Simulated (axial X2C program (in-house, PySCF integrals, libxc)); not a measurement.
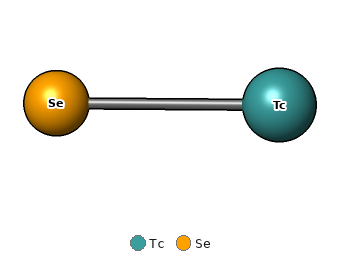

*The molecule at the reference distance of 2.362 Å.*

## TcSe⁻: relativistic diatomic calculation

System: TcSe⁻, single determinant with Ω = 3.
Method: B3LYP, two-component X2C with atomic mean-field Coulomb and Gaunt terms, Tc dyall-acv3z, Se dyall-acv3z (cores contracted) (axial X2C program (in-house, PySCF integrals, libxc)).

## Input
```
{"zs": [43, 34], "q": -1, "bas": ["dyall-acv3z", "dyall-acv3z"], "levels": ["PBE0", "HF", "B3LYP"], "cc": true, "r0": 2.27, "thr": -2.0, "nmax": 90, "npts": 10, "nst": 2, "ntry": 6}
```

The line is the task of a batch: nuclear charges, charge, bases, the levels to run, a first guess of the distance and further settings. This report covers B3LYP with spin-orbit coupling. The log is that of the reference distance 2.362 Å.

The run was one of a batch that the task file lists, launched with:
```bash
python <driver script> task.json out
```

## Output
```
two-component X2C + atomic mean field  B3LYP
basis functions 277  fitting functions 1377  grid points 5804
iter        total energy     max residual
   1      -6712.971059526     6.13e-02
   2      -6712.973467115     2.71e-03
   3      -6712.973669545     5.45e-03
   4      -6712.973727513     2.05e-03
   5      -6712.973763123     1.71e-03
   6      -6712.973771740     5.55e-04
   7      -6712.973774791     4.35e-04
   8      -6712.973776416     2.61e-04
   9      -6712.973777211     1.01e-04
  10      -6712.973777504     6.51e-05
  11      -6712.973777650     2.76e-05
  12      -6712.973777694     1.90e-05
  13      -6712.973777710     1.22e-05
  14      -6712.973777714     5.14e-06
converged
one-electron -9951.04833099  Coulomb 3132.07394378  exact exchange -42.86943575  xc functional -175.71398609  nuclear repulsion 327.54321861  atomic mean-field constant -2.95918727
```

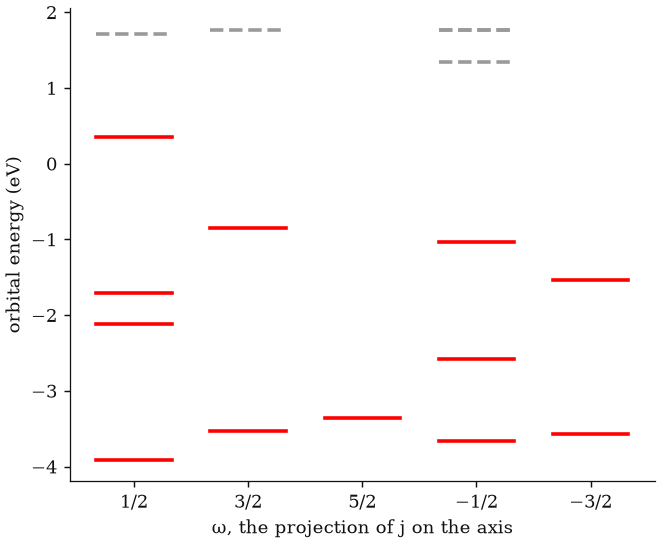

*Orbital energies near the frontier at 2.36 Å, filled (solid) and empty (dashed).*

The highest filled spinor (1/2; 38 % Tc p, 28 % Tc s) lies at 0.35 eV, the lowest empty one (−1/2; 57 % Tc s, 27 % Tc d) at 1.34 eV. A filled level above zero is held only by the finite basis .

## What the run reported

| quantity | value |
| --- | --- |
| outcome | not converged in a step after the SCF shown |
| hardware | 1 thread of Arm Neoverse V2, 24 GiB of memory available, shared host |
| wall time | 13 s |
| peak memory | 0.93 GiB |

## Diagnosis

The SCF whose log is shown converged, but a later step did not. The run therefore gave no full result.
